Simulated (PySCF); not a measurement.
## NMR shielding calculation of C₃H₉BO

- system: C₃H₉BO
- method: GIAO KT2/pcSseg-1 NMR shielding, non-relativistic, gas phase (PySCF 2.14.0)

The geometry comes from this level: PBE0-D3(BJ)/def2-SVP. Figures and captions count atoms from 1; the log counts them from 0 in places.

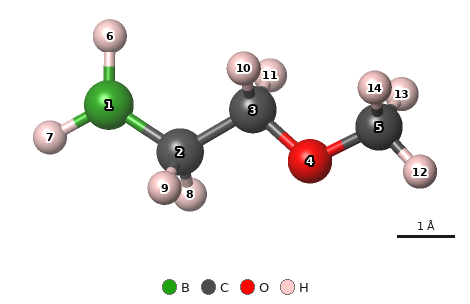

Fig. 1: The structure (ball-and-stick view, seen at a tilt; atoms are numbered from 1 in the order of the input). Bond lengths as drawn: B–C 1.55 Å, B–H 1.21 Å, C–C 1.51 Å, C–H 1.10 to 1.11 Å and C–O 1.39 to 1.40 Å.

**Input**
```
{"job": {"kind": "nmr", "xc": "KT2", "basis": "pcSseg-1", "pop": false}, "charge": 0, "multiplicity": 1}
B      2.526523    -0.236636    -0.014922
C      1.186280     0.484673     0.300040
C     -0.099015    -0.192737    -0.114301
O     -1.188436     0.597631     0.263069
C     -2.418564     0.042343    -0.074168
H      2.567685    -1.314898    -0.568807
H      3.571872     0.284829     0.301518
H      1.238276     1.502122    -0.136696
H      1.171000     0.689922     1.389762
H     -0.169006    -1.198696     0.352604
H     -0.105400    -0.363310    -1.212476
H     -3.207551     0.730494     0.260771
H     -2.524314    -0.105811    -1.168211
H     -2.580715    -0.940369     0.413827
```

The first line tells a small driver script what to run in PySCF; the rest is the geometry in Å.

Run on 1 CPU thread, shared host.

Launch command:
```bash
OMP_NUM_THREADS=1 python <driver script> task.json out
```

**Output**
```
coarse grid: 11016 points
cycle   1  E = -223.2353844719  dE =  2.602e-01  |g| = 6.891e-01  |ddm| = 3.037e+00
cycle   2  E = -222.6807465478  dE =  5.546e-01  |g| = 1.689e+00  |ddm| = 2.333e+00
cycle   3  E = -223.3187200723  dE = -6.380e-01  |g| = 2.617e-01  |ddm| = 1.958e+00
cycle   4  E = -223.3361232496  dE = -1.740e-02  |g| = 9.484e-02  |ddm| = 3.482e-01
cycle   5  E = -223.3381335684  dE = -2.010e-03  |g| = 2.832e-02  |ddm| = 1.021e-01
cycle   6  E = -223.3383445664  dE = -2.110e-04  |g| = 9.021e-03  |ddm| = 3.328e-02
cycle   7  E = -223.3383654322  dE = -2.087e-05  |g| = 1.866e-03  |ddm| = 8.701e-03
cycle   8  E = -223.3383661065  dE = -6.744e-07  |g| = 8.020e-04  |ddm| = 2.118e-03
final grid: 104392 points
cycle   9  E = -223.3748393778  dE = -1.592e-04  |g| = 1.256e-02  |ddm| = 3.794e-02
cycle  10  E = -223.3747876935  dE =  5.168e-05  |g| = 1.937e-02  |ddm| = 2.969e-02
cycle  11  E = -223.3748738603  dE = -8.617e-05  |g| = 2.921e-03  |ddm| = 2.079e-02
cycle  12  E = -223.3748755458  dE = -1.686e-06  |g| = 4.695e-04  |ddm| = 2.309e-03
cycle  13  E = -223.3748756029  dE = -5.707e-08  |g| = 1.373e-04  |ddm| = 6.146e-04
cycle  14  E = -223.3748756081  dE = -5.213e-09  |g| = 3.411e-05  |ddm| = 1.500e-04
cycle  15  E = -223.3748756084  dE = -2.573e-10  |g| = 1.046e-05  |ddm| = 3.074e-05
```

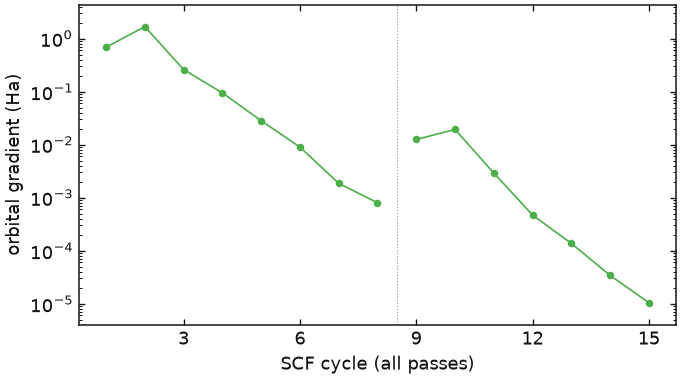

Fig. 2: Convergence of the self-consistent field: orbital gradient against the SCF cycle. The dotted line marks the change from a coarse to the final integration grid. The first 8 cycles use a coarse grid, the final grid takes over at cycle 9, and the field converges after 15 cycles in all.

```
converged SCF energy = -223.3748756084

GIAO shielding tensors (ppm)
atom      isotropic    diamagn.    paramagn.     s11        s22        s33       span
  0 B       15.292     192.898    -177.606    -61.815    -20.770    128.463    190.278
  1 C      143.695     250.572    -106.877    114.284    156.214    160.589     46.305
  2 C      107.749     248.322    -140.573     68.481     87.799    166.967     98.487
  3 O      286.561     397.260    -110.700    262.319    280.303    317.061     54.742
  4 C      123.329     244.137    -120.808     92.204     95.405    182.377     90.173
  5 H       23.595      28.510      -4.915     16.305     27.108     27.373     11.068
  6 H       23.505      27.890      -4.384     16.980     26.296     27.240     10.260
  7 H       28.893      29.945      -1.052     24.793     28.361     33.526      8.733
  8 H       28.952      29.954      -1.002     24.821     28.435     33.600      8.779
  9 H       27.699      32.230      -4.531     24.966     26.401     31.731      6.765
 10 H       27.680      32.185      -4.505     24.957     26.391     31.692      6.736
 11 H       27.385      27.815      -0.430     23.718     25.120     33.316      9.597
 12 H       27.928      28.823      -0.895     24.435     25.716     33.632      9.198
 13 H       27.929      28.847      -0.917     24.436     25.729     33.623      9.187
```

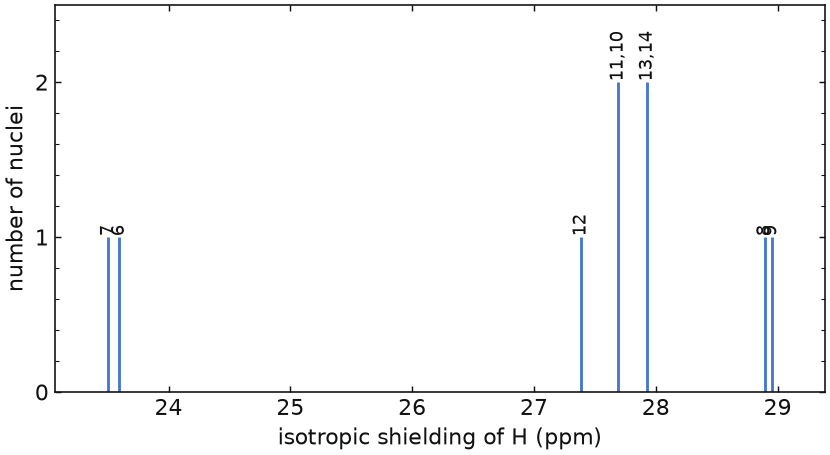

Fig. 3: Isotropic shieldings of the hydrogen nuclei in this fixed geometry, labelled by atom number; shielding grows to the right, so chemical shift grows to the left. The least shielded is H7 (23.5 ppm), the most shielded H9 (29.0 ppm).

**Summary**

```json
{"quantity": "outcome", "value": "converged"}
{"quantity": "total energy", "value": "−223.374876 hartree"}
{"quantity": "HOMO", "value": "−5.96 eV"}
{"quantity": "LUMO", "value": "−2.40 eV"}
{"quantity": "dipole moment", "value": "0.86 D"}
{"quantity": "isotropic shielding, B", "value": "15.3 ppm"}
{"quantity": "isotropic shielding, C", "value": "107.7 to 143.7 ppm"}
{"quantity": "isotropic shielding, O", "value": "286.6 ppm"}
{"quantity": "isotropic shielding, H", "value": "23.5 to 29.0 ppm"}
{"quantity": "wall time", "value": "24 s"}
{"quantity": "peak memory", "value": "0.58 GiB"}
```

Hardware: one thread of Arm Neoverse N1. The machine was shared with other jobs.
